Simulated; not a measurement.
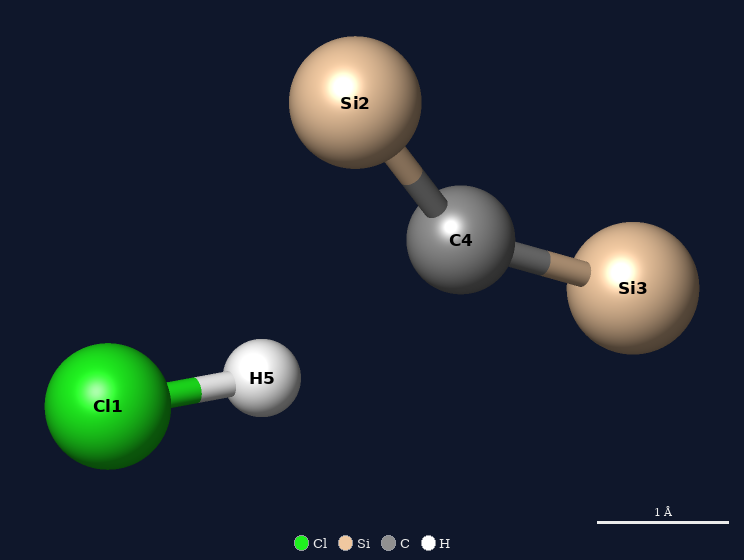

The atoms are numbered. Computed geometry: PBE-D4/def2-SVP optimisation. No frequency run is at hand to confirm it as a minimum.

Which atoms are bonded, and how long are the bonds?

| bond | length (Å) |
| --- | --- |
| Cl1–H5 | 1.355 |
| Si2–C4 | 1.732 |
| Si3–C4 | 1.714 |

The run behind this (5 atoms in its input) took 30 s of wall time on 2 threads of Arm Neoverse V1. The host was shared, so the time is rough. The program was a development build.
